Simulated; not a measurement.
# States layer by layer in three layers of F-CC-F chair

The density of states of three layers of F-CC-F chair, projected onto the atoms of each layer (PBE-D3(BJ), 24 × 24 k-points in the plane). Symbols along the top name the layers, the dashed line is the valence edge. The brightest or darkest 1 % of values share one colour.

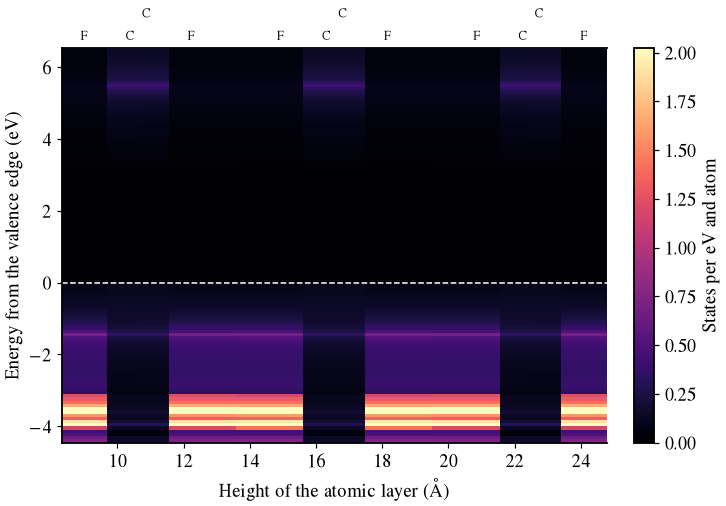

On this mesh of k-points the gap is 3.04 eV, and no layer has states in it. In the top 1 eV of the valence band six of the F layers have the most states per atom (0.14 per eV), in the lowest 1 eV of the conduction band six of the C layers (0.04). Whether such a sheet can be made isn't tested here.

Unless a measurement is named, the values are calculated.

Run time: 47 s on 4 threads of Intel Xeon at 2.50GHz (Skylake/Cascade Lake), shared host (SCF, bands and DOS, PBE-D3(BJ), CF, 12 atoms, k-mesh 24×24×1, cutoff 420 eV).
